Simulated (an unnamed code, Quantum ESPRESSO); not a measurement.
# Work function of Y(0001), 6 layers, part 2 of 5

Wanted: work functions and the surface dipole of Y(0001), 6 layers at several levels, with their cost.

Quantum ESPRESSO 7.5; plane-wave DFT, PBE, GBRV ultrasoft pseudopotentials; geometry and cross-check by the unnamed code with PAW datasets.

So far. Step 2 (Relaxation with the unnamed code): The relaxation lowers the energy by 3 meV an atom. Held were the atoms numbered 3 and 4; the forces quoted are those on the free ones.

### 3. SCF with pw.x

One self-consistent run gives the Fermi level and the density from which pp.x builds the potential.

Level of this step: plane-wave DFT, PBE, GBRV ultrasoft pseudopotentials (Quantum ESPRESSO 7.5).

The input, scf.in:

```
&control
  prefix = 'scf'
  outdir = './out'
  pseudo_dir = './pseudo'
  calculation = 'scf'
  tprnfor = .true.
/
&system
  ibrav = 0
  nat = 6
  ntyp = 1
  ecutwfc = 40
  ecutrho = 200
  occupations = 'smearing'
  smearing = 'mv'
  degauss = 0.02
/
&electrons
  conv_thr = 1e-07
  mixing_beta = 0.4
  electron_maxstep = 120
  mixing_mode = 'local-TF'
/
ATOMIC_SPECIES
  Y   88.9058  y_pbe_v1.4.uspp.F.UPF
CELL_PARAMETERS angstrom
  3.64999999999238 0.00000000000000 0.00000000000000
  1.82499999999619 3.16099272380660 0.00000000000000
  0.00000000000000 0.00000000000000 30.33537500000000
ATOMIC_POSITIONS crystal
  Y   0.666666666667 0.666666666667 0.266593764133
  Y   0.000000000000 -0.000000000000 0.358019072636
  Y   0.666666666667 0.666666666667 0.452743702700
  Y   0.000000000000 0.000000000000 0.547256297300
  Y   0.666666666667 0.666666666667 0.641980952272
  Y   -0.000000000000 0.000000000000 0.733406311821
K_POINTS automatic
  6 6 1 0 0 0
```

Launch:

```bash
> OMP_NUM_THREADS=1 mpirun -n 4 pw.x -nk 2 -in scf.in > scf.out
```

The log of the run:

```text
Program PWSCF v.7.5 starts
[citation notice left out]

     Parallel version (MPI & OpenMP), running on       4 processor cores
     Number of MPI processes:                 4
     Threads/MPI process:                     1

     MPI processes distributed on     1 nodes
[...]
Current dimensions of program PWSCF are:
     Max number of different atomic species (ntypx) = 10
     Max number of k-points (npk) =  40000
     Max angular momentum in pseudopotentials (lmaxx) =  4
     Message from routine setup:
     using ibrav=0 with symmetry is DISCOURAGED, use correct ibrav instead

     K-points division:     npool     =       2
     R & G space division:  proc/nbgrp/npool/nimage =       2
     Subspace diagonalization in iterative solution of the eigenvalue problem:
     a serial algorithm will be used

     Parallelization info
     --------------------
     sticks:   dense  smooth     PW     G-vecs:    dense   smooth      PW
     Min         324     258     81                56384    40255    6760
     Max         325     259     82                56423    40256    6765
     Sum         649     517    163               112807    80511   13525

     Using Slab Decomposition

     bravais-lattice index     =            0
     lattice parameter (alat)  =       6.8975  a.u.
     unit-cell volume          =    2361.9045 (a.u.)^3
     number of atoms/cell      =            6
     number of atomic types    =            1
     number of electrons       =        66.00
     number of Kohn-Sham states=           40
     kinetic-energy cutoff     =      40.0000  Ry
     charge density cutoff     =     200.0000  Ry
     scf convergence threshold =      1.0E-07
     mixing beta               =       0.4000
     number of iterations used =            8  local-TF  mixing
     Exchange-correlation=  SLA  PW   PBX  PBC
                           (   1   4   3   4   0   0   0)

     celldm(1)=   6.897500  celldm(2)=   0.000000  celldm(3)=   0.000000
     celldm(4)=   0.000000  celldm(5)=   0.000000  celldm(6)=   0.000000

     crystal axes: (cart. coord. in units of alat)
               a(1) = (   1.000000   0.000000   0.000000 )
               a(2) = (   0.500000   0.866025   0.000000 )
               a(3) = (   0.000000   0.000000   8.311062 )

     reciprocal axes: (cart. coord. in units 2 pi/alat)
               b(1) = (  1.000000 -0.577350  0.000000 )
               b(2) = (  0.000000  1.154701  0.000000 )
               b(3) = (  0.000000  0.000000  0.120322 )

     PseudoPot. # 1 for Y  read from file:
     ./pseudo/y_pbe_v1.4.uspp.F.UPF
     Pseudo is Ultrasoft + core correction, Zval = 11.0
     Generated by new atomic code, or converted to UPF format
     Using radial grid of  885 points,  6 beta functions with:
                l(1) =   0
                l(2) =   0
                l(3) =   1
                l(4) =   1
                l(5) =   2
                l(6) =   2
     Q(r) pseudized with  8 coefficients,  rinner =    1.200   1.200   1.200
                                                       1.200   1.200

     atomic species   valence    mass     pseudopotential
     Y                11.00    88.90580     Y ( 1.00)

     12 Sym. Ops., with inversion, found ( 6 have fractional translation)

   Cartesian axes

     site n.     atom                  positions (alat units)
         1        Y      tau(   1) = (   1.0000000   0.5773503   2.2156772  )
         2        Y      tau(   2) = (   0.0000000   0.0000000   2.9755186  )
         3        Y      tau(   3) = (   1.0000000   0.5773503   3.7627808  )
         4        Y      tau(   4) = (   0.0000000   0.0000000   4.5482808  )
         5        Y      tau(   5) = (   1.0000000   0.5773503   5.3355433  )
         6        Y      tau(   6) = (   0.0000000   0.0000000   6.0953851  )

     number of k points=     7  Marzari-Vanderbilt smearing, width (Ry)=  0.0200
                       cart. coord. in units 2pi/alat
        k(    1) = (   0.0000000   0.0000000   0.0000000), wk =   0.0555556
        k(    2) = (   0.0000000   0.1924501   0.0000000), wk =   0.3333333
        k(    3) = (   0.0000000   0.3849002   0.0000000), wk =   0.3333333
        k(    4) = (   0.0000000  -0.5773503   0.0000000), wk =   0.1666667
        k(    5) = (   0.1666667   0.2886751   0.0000000), wk =   0.3333333
        k(    6) = (   0.1666667  -0.6735753   0.0000000), wk =   0.6666667
        k(    7) = (   0.3333333  -0.5773503   0.0000000), wk =   0.1111111

     Dense  grid:   112807 G-vectors     FFT dimensions: (  36,  36, 270)

     Smooth grid:    80511 G-vectors     FFT dimensions: (  27,  27, 240)

     Initial potential from superposition of free atoms

     starting charge      65.9732, renormalised to      66.0000

     negative rho (up, down):  3.500E-04 0.000E+00
     Starting wfcs are   78 randomized atomic wfcs

     Self-consistent Calculation

     iteration #  1     ecut=    40.00 Ry     beta= 0.40
     Davidson diagonalization with overlap
     ethr =  1.00E-02,  avg # of iterations =  2.0

     negative rho (up, down):  2.070E-07 0.000E+00

     total energy              =    -556.85558163 Ry
     estimated scf accuracy    <       2.87086122 Ry

     iteration #  2     ecut=    40.00 Ry     beta= 0.40
[...]
total energy              =    -556.72923240 Ry
     estimated scf accuracy    <       1.45460566 Ry

     iteration #  3     ecut=    40.00 Ry     beta= 0.40
[...]
total energy              =    -556.77735806 Ry
     estimated scf accuracy    <       0.12632097 Ry

     iteration #  4     ecut=    40.00 Ry     beta= 0.40
[...]
total energy              =    -556.74123975 Ry
     estimated scf accuracy    <       0.75906321 Ry

     iteration #  5     ecut=    40.00 Ry     beta= 0.40
[...]
total energy              =    -556.83779395 Ry
     estimated scf accuracy    <       1.08785733 Ry

     iteration #  6     ecut=    40.00 Ry     beta= 0.40
[...]
total energy              =    -556.82018934 Ry
     estimated scf accuracy    <       1.05398294 Ry

     iteration #  7     ecut=    40.00 Ry     beta= 0.40
[...]
total energy              =    -556.81138365 Ry
     estimated scf accuracy    <       0.73308994 Ry

     iteration #  8     ecut=    40.00 Ry     beta= 0.40
[...]
total energy              =    -556.79231394 Ry
     estimated scf accuracy    <       0.53998466 Ry

     iteration #  9     ecut=    40.00 Ry     beta= 0.40
[...]
total energy              =    -556.79622970 Ry
     estimated scf accuracy    <       0.20084750 Ry

     iteration # 10     ecut=    40.00 Ry     beta= 0.40
[...]
negative rho (up, down):  4.766E-06 0.000E+00

[...]
total energy              =    -556.78773356 Ry
     estimated scf accuracy    <       0.14564765 Ry

     iteration # 11     ecut=    40.00 Ry     beta= 0.40
[...]
total energy              =    -556.79226654 Ry
     estimated scf accuracy    <       0.01167878 Ry

     iteration # 12     ecut=    40.00 Ry     beta= 0.40
[...]
negative rho (up, down):  2.270E-03 0.000E+00

[...]
total energy              =    -556.79347679 Ry
     estimated scf accuracy    <       0.00379959 Ry

     iteration # 13     ecut=    40.00 Ry     beta= 0.40
[...]
negative rho (up, down):  2.096E-03 0.000E+00

[...]
total energy              =    -556.79349185 Ry
     estimated scf accuracy    <       0.00139401 Ry

     iteration # 14     ecut=    40.00 Ry     beta= 0.40
[...]
negative rho (up, down):  3.132E-05 0.000E+00

[...]
total energy              =    -556.79364956 Ry
     estimated scf accuracy    <       0.00041571 Ry

     iteration # 15     ecut=    40.00 Ry     beta= 0.40
[...]
negative rho (up, down):  1.782E-04 0.000E+00

[...]
total energy              =    -556.79370265 Ry
     estimated scf accuracy    <       0.00016632 Ry

     iteration # 16     ecut=    40.00 Ry     beta= 0.40
[...]
negative rho (up, down):  9.458E-05 0.000E+00

[...]
total energy              =    -556.79371125 Ry
     estimated scf accuracy    <       0.00040689 Ry

     iteration # 17     ecut=    40.00 Ry     beta= 0.40
[...]
negative rho (up, down):  1.453E-04 0.000E+00

[...]
total energy              =    -556.79371405 Ry
     estimated scf accuracy    <       0.00005290 Ry

     iteration # 18     ecut=    40.00 Ry     beta= 0.40
[...]
negative rho (up, down):  1.683E-04 0.000E+00

[...]
total energy              =    -556.79371766 Ry
     estimated scf accuracy    <       0.00001670 Ry

     iteration # 19     ecut=    40.00 Ry     beta= 0.40
[...]
negative rho (up, down):  1.705E-04 0.000E+00

[...]
total energy              =    -556.79371907 Ry
     estimated scf accuracy    <       0.00000099 Ry

     iteration # 20     ecut=    40.00 Ry     beta= 0.40
[...]
negative rho (up, down):  1.508E-04 0.000E+00

[...]
total energy              =    -556.79371963 Ry
     estimated scf accuracy    <       0.00000058 Ry

     iteration # 21     ecut=    40.00 Ry     beta= 0.40
[...]
negative rho (up, down):  1.853E-04 0.000E+00

[...]
End of self-consistent calculation

          k = 0.0000 0.0000 0.0000 (  9973 PWs)   bands (ev):

   -39.0470 -39.0469 -38.6374 -38.6025 -38.4613 -38.4609 -19.1435 -19.1420
   -18.8294 -18.8236 -18.8236 -18.8236 -18.8236 -18.6186 -18.4501 -18.4501
   -18.4116 -18.4076 -18.4076 -18.3339 -18.2630 -18.2630 -18.2622 -18.2622
    -0.4604  -0.0998   0.4178   1.0797   1.7357   2.1085   4.1853   4.2017
     4.8251   4.8509   5.2262   5.5788   5.5799   5.6084   5.7042   5.7386

          k = 0.0000 0.1925 0.0000 ( 10050 PWs)   bands (ev):

   -39.0384 -39.0383 -38.6264 -38.5955 -38.4533 -38.4530 -19.1238 -19.1233
   -18.9211 -18.9203 -18.8454 -18.8453 -18.7988 -18.6381 -18.5280 -18.5072
   -18.4770 -18.4262 -18.3836 -18.3664 -18.3483 -18.3245 -18.2830 -18.2816
     0.0968   0.4415   0.9383   1.5791   2.2345   2.6178   4.1417   4.1904
     4.3515   4.4283   4.8885   4.9247   4.9708   5.2146   5.4404   5.6498

          k = 0.0000 0.3849 0.0000 ( 10106 PWs)   bands (ev):

   -39.0211 -39.0210 -38.6031 -38.5828 -38.4373 -38.4372 -19.1092 -19.1091
   -19.0823 -19.0822 -18.8886 -18.8885 -18.7732 -18.7655 -18.6688 -18.5894
   -18.5284 -18.4997 -18.4648 -18.4555 -18.3868 -18.3795 -18.3227 -18.3201
     1.4322   1.6709   2.0142   2.4516   2.9091   3.1909   3.6343   3.7600
     3.8797   4.0978   4.2298   4.4215   4.4273   5.1541   5.3326   5.3946

          k = 0.0000-0.5774 0.0000 ( 10114 PWs)   bands (ev):

   -39.0124 -39.0123 -38.5897 -38.5781 -38.4293 -38.4292 -19.1923 -19.1921
   -19.0734 -19.0730 -18.9100 -18.9099 -18.8526 -18.8213 -18.6703 -18.6553
   -18.5533 -18.5410 -18.4845 -18.4670 -18.4105 -18.3968 -18.3424 -18.3392
     2.3204   2.3466   2.5032   2.6085   2.7615   2.8639   3.4048   3.6484
     3.8793   3.9532   4.0066   4.6228   4.6240   5.3795   5.4507   5.5191

          k = 0.1667 0.2887 0.0000 ( 10097 PWs)   bands (ev):

   -39.0254 -39.0254 -38.6092 -38.5857 -38.4413 -38.4412 -19.0978 -19.0977
   -19.0388 -19.0387 -18.8974 -18.8973 -18.7616 -18.7094 -18.6457 -18.5504
   -18.5301 -18.4898 -18.4476 -18.4244 -18.3790 -18.3674 -18.3304 -18.3254
     1.0754   1.3714   1.8021   2.3643   2.9746   3.3641   3.8134   3.8611
     3.9970   4.1892   4.1941   4.2830   4.3947   5.0509   5.1874   5.3729

          k = 0.1667-0.6736 0.0000 ( 10117 PWs)   bands (ev):

   -39.0124 -39.0124 -38.5898 -38.5780 -38.4293 -38.4292 -19.1466 -19.1465
   -19.0699 -19.0697 -18.9605 -18.9603 -18.8050 -18.7838 -18.6696 -18.6222
   -18.5854 -18.5544 -18.5115 -18.4596 -18.4071 -18.3905 -18.3803 -18.3763
     2.4261   2.5345   2.7231   2.9533   3.1762   3.3741   3.5520   3.7403
     3.8397   4.0347   4.1068   4.3475   4.4086   4.8764   4.9291   5.1355

[...]
the Fermi energy is     4.0572 ev

!    total energy              =    -556.79371962 Ry
     estimated scf accuracy    <       0.00000003 Ry
     smearing contrib. (-TS)   =      -0.00404702 Ry
     internal energy E=F+TS    =    -556.78967260 Ry

     The total energy is F=E-TS. E is the sum of the following terms:
     one-electron contribution =   -2616.77641879 Ry
     hartree contribution      =    1311.04655207 Ry
     xc contribution           =    -163.88201544 Ry
     ewald contribution        =     912.82220957 Ry

     convergence has been achieved in  21 iterations

     negative rho (up, down):  1.853E-04 0.000E+00

     Forces acting on atoms (cartesian axes, Ry/au):

     atom    1 type  1   force =     0.00000000    0.00000000   -0.00054729
     atom    2 type  1   force =     0.00000000    0.00000000    0.00126704
     atom    3 type  1   force =     0.00000000    0.00000000    0.00206707
     atom    4 type  1   force =     0.00000000    0.00000000   -0.00206707
     atom    5 type  1   force =     0.00000000   -0.00000000   -0.00126704
     atom    6 type  1   force =     0.00000000    0.00000000    0.00054729

     Total force =     0.003515     Total SCF correction =     0.000395
     SCF correction compared to forces is large: reduce conv_thr to get better values

[...]
=------------------------------------------------------------------------------=
   JOB DONE.
=------------------------------------------------------------------------------=
```

Read from the output:

- free energy: -7575.5645 eV
- Fermi energy: 4.057 eV

The run needed 21 iterations to bring the estimated error under 1e-07 Ry; the largest force on any atom, held or free, is 0.05 eV/Å.

### 4. Potential by pp.x

plot_num = 11 writes the bare and Hartree potential. It leaves out exchange and correlation, which fade slowly, so it flattens close to the surface.

The input, pot.in:

```
&inputpp
  prefix = 'scf'
  outdir = './out'
  filplot = 'pot.dat'
  plot_num = 11
/
```

Launch:

```bash
> OMP_NUM_THREADS=1 mpirun -n 4 pp.x -in pot.in > pot.out
```

The log of the run:

```text
[banner, memory and clock lines left out]
Program POST-PROC v.7.5 starts

          URL

     ./out/scf.save/

     IMPORTANT: XC functional enforced from input :
     Exchange-correlation= PBE
                           (   1   4   3   4   0   0   0)
     Any further DFT definition will be discarded
     Please, verify this is what you really want

     negative rho (up, down):  1.853E-04 0.000E+00

     Calling punch_plot, plot_num =  11
     Writing data to file  pot.dat
     Message from routine chdens:
     namelist plot not found or invalid, exiting
```

Numbers from this step:

* work function of the upper face: 3.288 eV
* slope of the potential above: 0.002724 eV/Å
* upper vacuum line continued to the top atoms, over the Fermi level: 3.273 eV
* work function of the lower face: 3.288 eV
* slope of the potential below: -0.001794 eV/Å
* lower vacuum line continued to the bottom atoms, over the Fermi level: 3.278 eV

The potential energy, planar mean oscillates, so the rows of the table below give means over windows of 2.87 Å about each position, cut where the curve ends. Its maxima inside the range that stand out by 2 % of the span (Å: eV): 9.4: 0.600, 12.2: 0.757, 15.2: 0.811, 18.1: 0.758, 20.9: 0.601. Its minima: 8.1: -20.4, 10.9: -19.8, 13.7: -20.1, 16.6: -20.1, 19.4: -19.8, 22.2: -20.4.

Electrostatic potential energy of an electron; zero at the Fermi level. Table of potential energy, planar mean by z; means over each step:

| z (Å) | potential energy, planar mean (eV) |
| --- | --- |
| 1.44 | 3.29 |
| 4.30 | 3.21 |
| 7.17 | -6.29 |
| 10.04 | -7.63 |
| 12.91 | -7.40 |
| 15.78 | -7.41 |
| 18.65 | -7.32 |
| 21.52 | -7.78 |
| 24.39 | 1.61 |
| 27.26 | 3.28 |
| 30.13 | 3.29 |

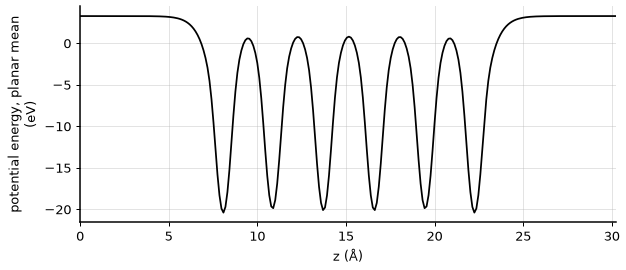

Potential energy, planar mean against z.

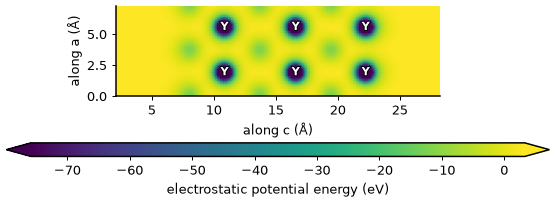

Electrostatic potential energy in the ca plane at fractional y = 0.000, with atoms of Y within 0.2 Å of it. With pseudopotentials it is smooth inside the atoms' cores, unlike the true potential. The map starts off the cell's origin, so that atoms lie inside it. The far vacuum is left out of the map.

A straight line through the vacuum has a slope of 3 meV/Å; the tail of the density may enter that fit.

### 5. Macroscopic average

average.x takes the planar mean and smooths it over a window of one repeat.

The input, avg.in:

```
1
pot.dat
1.0
423
3
5.4179865288
```

Launch:

```bash
> OMP_NUM_THREADS=1 average.x < avg.in > avg.out
```

The log of the run:

```text
[banner, memory and clock lines left out]
Program AVERAGE v.7.5 starts

          URL

     Reading header from file  pot.dat
     Reading data from file  pot.dat
     Output written to file avg.dat

[...]
```

Numbers from this step:

- average.x's running mean inside the slab, on the run's own zero: -3.327 eV
- mean potential by an exact Fourier window inside the slab, on the run's own zero: -3.327 eV

The potential energy (planar mean) oscillates, so the rows of the table below give means over windows of 2.83 Å about each position, cut where the curve ends. Its maxima inside the range that stand out by 2 % of the span (Å: eV): 9.5: 0.615, 12.3: 0.769, 15.2: 0.800, 18.1: 0.770, 20.9: 0.615. Its minima: 8.1: -20.4, 10.8: -19.9, 13.8: -20.1, 16.6: -20.1, 19.5: -19.9, 22.2: -20.4.

Electrostatic potential energy of an electron; zero at the Fermi level; window 2.8671 Å. Potential energy against z; means over each step:

| z (Å) | planar mean (eV) | running mean (eV) |
| --- | --- | --- |
| 1.42 | 3.29 | 3.29 |
| 4.25 | 3.22 | 3.11 |
| 7.08 | -5.81 | -4.23 |
| 9.91 | -7.71 | -7.66 |
| 12.73 | -7.31 | -7.37 |
| 15.57 | -7.32 | -7.41 |
| 18.39 | -7.23 | -7.35 |
| 21.23 | -7.87 | -7.77 |
| 24.05 | 0.108 | -1.23 |
| 26.88 | 3.28 | 3.25 |
| 29.71 | 3.29 | 3.29 |

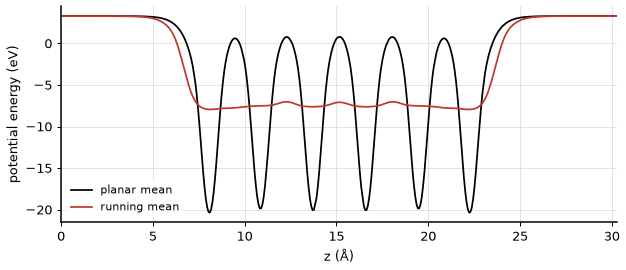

Potential energy, plotted against z.

Where the running mean is not flat inside, average.x's window, rounded to the grid, doesn't match the spacings there.

### 6. Density by pp.x

The density shows how far the electrons spill into the vacuum.

The input, rho.in:

```
&inputpp
  prefix = 'scf'
  outdir = './out'
  filplot = 'rho.dat'
  plot_num = 0
/
```

Launch:

```bash
> OMP_NUM_THREADS=1 mpirun -n 4 pp.x -in rho.in > rho.out
```

The log of the run:

```text
[banner, memory and clock lines left out]
Program POST-PROC v.7.5 starts

          URL

     ./out/scf.save/

     IMPORTANT: XC functional enforced from input :
     Exchange-correlation= PBE
                           (   1   4   3   4   0   0   0)
     Any further DFT definition will be discarded
     Please, verify this is what you really want

     negative rho (up, down):  1.853E-04 0.000E+00

     Calling punch_plot, plot_num =   0
     Writing data to file  rho.dat
     Message from routine chdens:
     namelist plot not found or invalid, exiting
```

This step gave:

- electrons by integration: 66.00 e

The valence density, planar mean oscillates, so the rows of the table below give means over windows of 2.81 Å about each position, cut where the curve ends. Its maxima inside the range that stand out by 2 % of the span (Å: e/Å³): 8.1: 0.616, 10.9: 0.616, 13.7: 0.614, 16.6: 0.614, 19.4: 0.616, 22.2: 0.616. Its minima: 9.4: 0.111, 12.2: 0.0993, 15.2: 0.101, 18.1: 0.0993, 20.9: 0.111.

Mean over planes. Table of valence density, planar mean by z; means over each step:

| z (Å) | valence density, planar mean (e/Å³) |
| --- | --- |
| 1.41 | 4.8e-6 |
| 4.21 | 0.00131 |
| 7.02 | 0.241 |
| 9.83 | 0.348 |
| 12.64 | 0.326 |
| 15.45 | 0.327 |
| 18.27 | 0.325 |
| 21.07 | 0.349 |
| 23.88 | 0.117 |
| 26.69 | 4.3e-4 |
| 29.50 | 2.0e-6 |

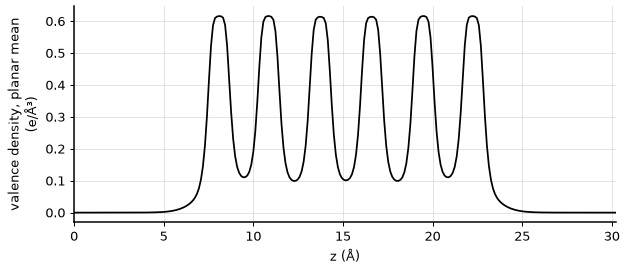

Valence density, planar mean against z.

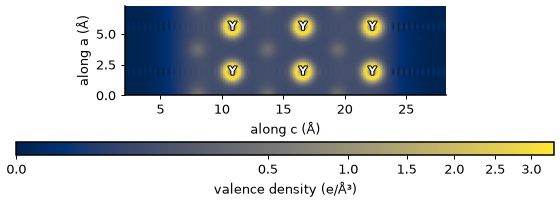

Valence density in the ca plane at fractional y = 0.000, with atoms of Y within 0.2 Å of it. It is the smooth field of the valence electrons, not physical close to the nuclei. The map starts off the cell's origin, so that atoms lie inside it. The colour scale is stretched toward low values. The far vacuum is left out of the map.

The density integrates to 66.000 electrons, as the 66 of the input ask.

(Continued in part 3 of 5.)

[Logs are printed without paths, hosts, clocks, repeated set-up lines and the standing remarks that a program may print on its own settings, such as how far it seeks lower states.]

[Hosts, paths, dates, database ids (printed as entryN), source tags and the programs' standing remarks are cut or masked in the printed files.]

[Maps of the electrostatic potential energy from the unnamed code leave out the sawtooth potential of an applied field or a dipole correction, so their vacuum need not be flat; planar profiles and work functions include it.]
